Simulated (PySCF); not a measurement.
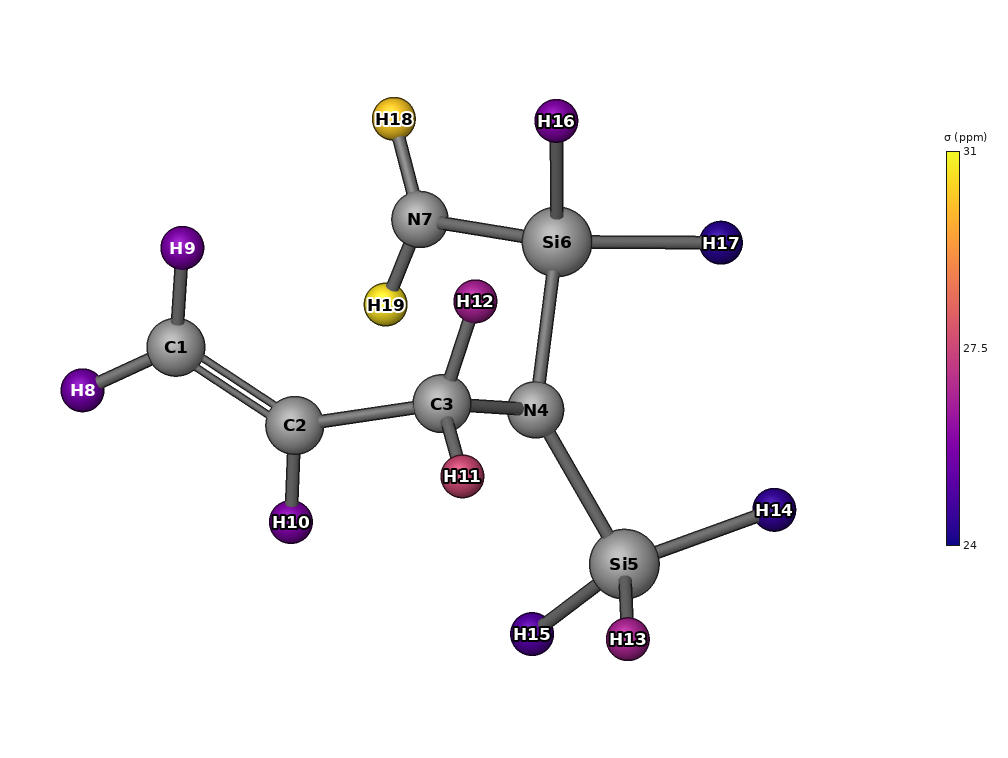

Atoms are coloured by their isotropic NMR shieldings (H only, the others grey). Geometry: a frame of a GFN2-xTB molecular-dynamics simulation, not a minimum. Properties computed with GIAO PBE0/pcSseg-1 NMR shielding, non-relativistic, gas phase (PySCF 2.14.0).

Which H atom is the most shielded (lowest chemical shift)?

Answer. H19 (30.59 ppm).

Which H atom is the least shielded (highest chemical shift)?

Answer. H17 (24.36 ppm).

How wide is the range of H shifts?

Answer. 6.23 ppm.

Give the isotropic NMR shieldings of the H atoms atom by atom.

| atom | σ (ppm) |
| --- | --- |
| H8 | 25.58 |
| H9 | 25.74 |
| H10 | 25.79 |
| H11 | 27.59 |
| H12 | 26.65 |
| H13 | 26.71 |
| H14 | 24.48 |
| H15 | 25.04 |
| H16 | 25.85 |
| H17 | 24.36 |
| H18 | 30.26 |
| H19 | 30.59 |

The PBE0/pcSseg-1 NMR shielding run behind this (19 atoms in its input) needed 69 s on one thread (processor not recorded).
